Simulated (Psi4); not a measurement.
CH$_{5}$Ge: single-point calculation

System: CH$_{5}$Ge, multiplicity 2, SMILES [CH3][GeH2].
Method: M06-2X/def2-SVP, UKS (Psi4 1.11).

The geometry comes from this level: PBE0-D4/def2-TZVP (4 decimals).

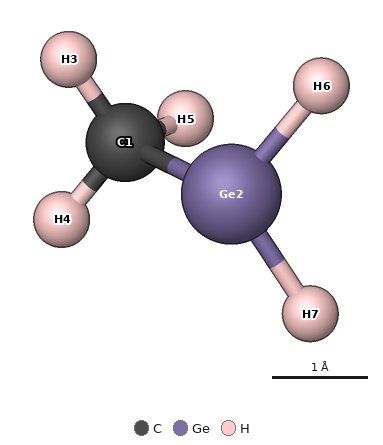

**Figure 1.** The input geometry (ball-and-stick view, seen at a tilt; atoms are numbered from 1 in the order of the input). Sticks mark near contacts. Bond lengths as drawn: C–Ge 1.96 Å, C–H 1.09 Å and Ge–H 1.55 Å.

Input file (calc.py)
```python
import psi4
from rdkit import Chem

psi4.set_memory('1600 MB')
psi4.set_num_threads(1)
psi4.set_output_file('psi4.out', False)

rd = Chem.SDMolSupplier('ch5ge.sdf', removeHs=False, sanitize=False)[0]
xyz = rd.GetConformer().GetPositions()
atoms = '\n'.join(f'{a.GetSymbol()} {x:.4f} {y:.4f} {z:.4f}' for a, (x, y, z) in zip(rd.GetAtoms(), xyz))
mol = psi4.geometry('0 2\n' + atoms + '\nsymmetry c1')

psi4.set_options(dict(basis='def2-SVP', reference='uks'))

e, wfn = psi4.energy('M06-2X', molecule=mol, return_wfn=True)
print(f'M06-2X energy: {e:.10f} Eh')
```

File ch5ge.sdf
```

     RDKit          3D

  7  6  0  0  0  0  0  0  0  0999 V2000
   -0.2476   -0.8093   -0.2064 C   0  0  0  0  0  0  0  0  0  0  0  0
    0.3960    0.8248    0.6630 Ge  0  0  0  0  0  3  0  0  0  0  0  0
   -1.1532   -1.1664    0.2838 H   0  0  0  0  0  0  0  0  0  0  0  0
    0.5131   -1.5881   -0.1570 H   0  0  0  0  0  0  0  0  0  0  0  0
   -0.4732   -0.6034   -1.2556 H   0  0  0  0  0  0  0  0  0  0  0  0
   -0.6731    1.9408    0.6212 H   0  0  0  0  0  0  0  0  0  0  0  0
    1.6992    1.3337    0.0053 H   0  0  0  0  0  0  0  0  0  0  0  0
  2  1  1  0
  3  1  1  0
  4  1  1  0
  5  1  1  0
  6  2  1  0
  7  2  1  0
M  RAD  1   2   2
M  END
$$$$
```

Machine: 1 thread of AMD EPYC (Zen 3), 192 GiB of memory available, shared host.

Launch command:
```bash
python calc.py
```

What the program printed
```
Psi4 1.11 release

   => Loading Basis Set <=

    Name: DEF2-SVP
    Role: ORBITAL
    Keyword: BASIS

         ---------------------------------------------------------
                                   SCF
                              UKS Reference
                        1 Threads,   1525 MiB Core
         ---------------------------------------------------------

  ==> Geometry <==

    Molecular point group: c1
    Full point group: C1

    Geometry (in Angstrom), charge = 0, multiplicity = 2:

       Center              X                  Y                   Z               Mass
    ------------   -----------------  -----------------  -----------------  -----------------
         C           -0.535788398768    -1.371902950579    -0.712408762759    12.000000000000
         GE           0.107811601232     0.262197049421     0.156991237241    73.921177761000
         H           -1.441388398768    -1.729002950579    -0.222208762759     1.007825032230
         H            0.224911601232    -2.150702950579    -0.663008762759     1.007825032230
         H           -0.761388398768    -1.166002950579    -1.761608762759     1.007825032230
         H           -0.961288398768     1.378197049421     0.115191237241     1.007825032230
         H            1.411011601232     0.771097049421    -0.500708762759     1.007825032230

  Running in c1 symmetry.

  Rotational constants: A =      2.30727  B =      0.29998  C =      0.28822 [cm^-1]
  Rotational constants: A =  69170.30527  B =   8993.20303  C =   8640.68630 [MHz]
  Nuclear repulsion =  106.653044385802687

  Charge       = 0
  Multiplicity = 2
  Electrons    = 43
  Nalpha       = 22
  Nbeta        = 21

  ==> Algorithm <==

  SCF Algorithm Type is DF.
  DIIS enabled.
  MOM disabled.
  Fractional occupation disabled.
  Guess Type is SAD.
  Energy threshold   = 1.00e-06
  Density threshold  = 1.00e-06
  Integral threshold = 1.00e-12

  ==> Primary Basis <==

  Basis Set: DEF2-SVP
    Blend: DEF2-SVP
    Number of shells: 33
    Number of basis functions: 71
    Number of Cartesian functions: 75
    Spherical Harmonics?: true
    Max angular momentum: 2

  ==> DFT Potential <==

   => LibXC <=

    Version 7.1.2

   => Composite Functional: M06-2X <=

    Deriv               =              1
    GGA                 =           TRUE
    Meta                =           TRUE

    Exchange Hybrid     =           TRUE
    MP2 Hybrid          =          FALSE

   => Exchange Functionals <=

    1.0000   XC_HYB_MGGA_X_M06_2X

   => Exact (HF) Exchange <=

    0.5400               HF

   => Correlation Functionals <=

    1.0000   XC_MGGA_C_M06_2X

   => LibXC Density Thresholds  <==

    XC_MGGA_C_M06_2X:  1.00E-12
    XC_HYB_MGGA_X_M06_2X:  1.00E-15

   => Molecular Quadrature <=

    Radial Scheme          =       TREUTLER
    Pruning Scheme         =           NONE
    Nuclear Scheme         =       TREUTLER

    Blocking Scheme        =         OCTREE
    BS radius alpha        =              1
    Pruning alpha          =              1
    Radial Points          =             75
    Spherical Points       =            302
    Total Points           =         151965
    Total Blocks           =           1179
    Max Points             =            256
    Max Functions          =             71
    Weights Tolerance      =       1.00E-15

   => Loading Basis Set <=

    Name: (DEF2-SVP AUX)
    Role: JKFIT
    Keyword: DF_BASIS_SCF

  ==> Integral Setup <==

  DFHelper Memory: AOs need 0.019 GiB; user supplied 0.471 GiB.
  SCF_SUBTYPE=INCORE selected. In-core MEM_DF algorithm will be used.
  Using in-core AOs.

  ==> MemDFJK: Density-Fitted J/K Matrices <==

    J tasked:                   Yes
    K tasked:                   Yes
    wK tasked:                   No
    Memory [MiB]:               482
    Algorithm:                 Core
    Schwarz Cutoff:           1E-12
    Mask sparsity (%):       0.1984
    Fitting Condition:        1E-10

   => Auxiliary Basis Set <=

  Basis Set: (DEF2-SVP AUX)
    Blend: DEF2-UNIVERSAL-JKFIT
    Number of shells: 115
    Number of basis functions: 431
    Number of Cartesian functions: 560
    Spherical Harmonics?: true
    Max angular momentum: 5

  Cached 100.0% of DFT collocation blocks in 0.647 [GiB].

  Minimum eigenvalue in the overlap matrix is 1.1777003293E-02.
  Reciprocal condition number of the overlap matrix is 2.2615597819E-03.
    Using symmetric orthogonalization.

  ==> Pre-Iterations <==

  SCF Guess: Superposition of Atomic Densities via on-the-fly atomic UHF (no occupation information).

   -------------------------
    Irrep   Nso     Nmo
   -------------------------
     A         71      71
   -------------------------
    Total      71      71
   -------------------------

  ==> Iterations <==

                           Total Energy        Delta E     RMS |[F,P]|

   @DF-UKS iter SAD: -2113.88320688378371   -2.11388e+03   0.00000e+00
   @DF-UKS iter   1: -2116.49094213989019   -2.60774e+00   3.18845e-02 DIIS/ADIIS
   @DF-UKS iter   2: -2116.24685972913221    2.44082e-01   4.22268e-02 DIIS/ADIIS
   @DF-UKS iter   3: -2117.75127391795149   -1.50441e+00   9.00782e-04 DIIS/ADIIS
   @DF-UKS iter   4: -2117.75283485357932   -1.56094e-03   5.88712e-04 DIIS/ADIIS
   @DF-UKS iter   5: -2117.75377501153707   -9.40158e-04   1.05451e-04 DIIS/ADIIS
   @DF-UKS iter   6: -2117.75380940608238   -3.43945e-05   2.06062e-05 DIIS
   @DF-UKS iter   7: -2117.75381152079308   -2.11471e-06   4.51593e-06 DIIS
   @DF-UKS iter   8: -2117.75381171952904   -1.98736e-07   1.52371e-06 DIIS
   @DF-UKS iter   9: -2117.75381174601353   -2.64845e-08   5.37312e-07 DIIS
  Energy and wave function converged.

  ==> Post-Iterations <==

   Electrons on quadrature grid:
      Nalpha   =   21.9999956923 ; deviation = -4.308e-06
      Nbeta    =   21.0000002742 ; deviation = 2.742e-07
      Ntotal   =   42.9999959665 ; deviation = -4.033e-06

   @Spin Contamination Metric:   2.565430276E-03
   @S^2 Expected:                7.500000000E-01
   @S^2 Observed:                7.525654303E-01
   @S   Expected:                5.000000000E-01
   @S   Observed:                5.000000000E-01

    Orbital Energies [Eh]
    ---------------------

    Alpha Occupied:

       1A   -400.945073     2A    -50.494886     3A    -45.034768
       4A    -45.032270     5A    -45.032186     6A    -10.547265
       7A     -6.488250     8A     -4.655842     9A     -4.650206
      10A     -4.649872    11A     -1.388814    12A     -1.387969
      13A     -1.387856    14A     -1.384669    15A     -1.384391
      16A     -0.783265    17A     -0.587639    18A     -0.477274
      19A     -0.475810    20A     -0.386832    21A     -0.375946
      22A     -0.250784

    Alpha Virtual:

      23A      0.075158    24A      0.105602    25A      0.114047
      26A      0.150464    27A      0.170045    28A      0.170304
      29A      0.228945    30A      0.344012    31A      0.373011
      32A      0.386998    33A      0.387903    34A      0.402915
      35A      0.510509    36A      0.534252    37A      0.548238
      38A      0.610466    39A      0.611486    40A      0.638101
      41A      0.718336    42A      0.727003    43A      0.739116
      44A      0.867685    45A      0.917020    46A      0.935910
      47A      1.278436    48A      1.299180    49A      1.493570
      50A      1.577466    51A      1.606369    52A      1.628197
      53A      1.724959    54A      1.804319    55A      1.816715
      56A      1.827493    57A      1.888427    58A      1.911232
      59A      1.999444    60A      2.015041    61A      2.221718
      62A      2.434386    63A      2.441576    64A      2.533635
      65A      2.562193    66A      2.576381    67A      2.644095
      68A      2.757201    69A      2.771407    70A      2.928578
      71A      2.933054

    Beta Occupied:

       1A   -400.942913     2A    -50.493440     3A    -45.031597
       4A    -45.031513     5A    -45.031388     6A    -10.546997
       7A     -6.484750     8A     -4.649314     9A     -4.649106
      10A     -4.648714    11A     -1.386457    12A     -1.386211
      13A     -1.385521    14A     -1.383727    15A     -1.383664
      16A     -0.778538    17A     -0.557136    18A     -0.475524
      19A     -0.469041    20A     -0.378843    21A     -0.367825

    Beta Virtual:

      22A     -0.080579    23A      0.069484    24A      0.108920
      25A      0.118659    26A      0.142283    27A      0.166891
      28A      0.168257    29A      0.205132    30A      0.337108
      31A      0.363716    32A      0.391807    33A      0.402551
      34A      0.411508    35A      0.505570    36A      0.530919
      37A      0.541491    38A      0.614700    39A      0.615544
      40A      0.638990    41A      0.717769    42A      0.727654
      43A      0.738883    44A      0.872021    45A      0.929337
      46A      0.933821    47A      1.280645    48A      1.302772
      49A      1.502500    50A      1.577613    51A      1.614873
      52A      1.637069    53A      1.731301    54A      1.805206
      55A      1.817704    56A      1.825671    57A      1.888690
      58A      1.911960    59A      2.000651    60A      2.016308
      61A      2.222050    62A      2.435023    63A      2.441762
      64A      2.533577    65A      2.562476    66A      2.576550
      67A      2.642190    68A      2.756369    69A      2.769332
      70A      2.928985    71A      2.934244

    Final Occupation by Irrep:
              A
    DOCC [    21 ]
    SOCC [     1 ]
    NA   [    22 ]
    NB   [    21 ]

  @DF-UKS Final Energy: -2117.75381174601353

   => Energetics <=

    Nuclear Repulsion Energy =            106.6530443858026871
    One-Electron Energy =               -3161.3687782583638182
    Two-Electron Energy =                 977.7292612862654551
    DFT Exchange-Correlation Energy =     -40.7673391597175723
    Empirical Dispersion Energy =           0.0000000000000000
    VV10 Nonlocal Energy =                  0.0000000000000000
    Total Energy =                      -2117.7538117460130707

  UHF NO Occupations:
  HONO-2 :   20  A 1.9997993
  HONO-1 :   21  A 1.9992018
  HONO-0 :   22  A 1.0000000
  LUNO+0 :   23  A 0.0007982
  LUNO+1 :   24  A 0.0002007
  LUNO+2 :   25  A 0.0001981
  LUNO+3 :   26  A 0.0000629

Computation Completed

Properties will be evaluated at   0.000000,   0.000000,   0.000000 [a0]

Properties computed using the SCF density matrix

 Multipole Moments:

 ------------------------------------------------------------------------------------
     Multipole            Electronic (a.u.)      Nuclear  (a.u.)        Total (a.u.)
 ------------------------------------------------------------------------------------

 L = 1.  Multiply by 2.5417464519 to convert [e a0] to [Debye]
 Dipole X            :          2.3491668           -2.4432291           -0.0940623
 Dipole Y            :          4.9050582           -5.1731761           -0.2681178
 Dipole Z            :          4.2168674           -4.3143899           -0.0975224
 Magnitude           :                                                    0.3004089

 ------------------------------------------------------------------------------------

	total time  =         18 seconds =       0.30 minutes
```

Key numbers

| quantity | value |
| --- | --- |
| outcome | converged |
| total energy | −2117.753812 hartree |
| basis functions | 71 |
| ⟨S²⟩ | 0.753 |
| dipole moment | 0.76 D |
| wall time | 20 s |
| peak memory | 0.92 GiB |
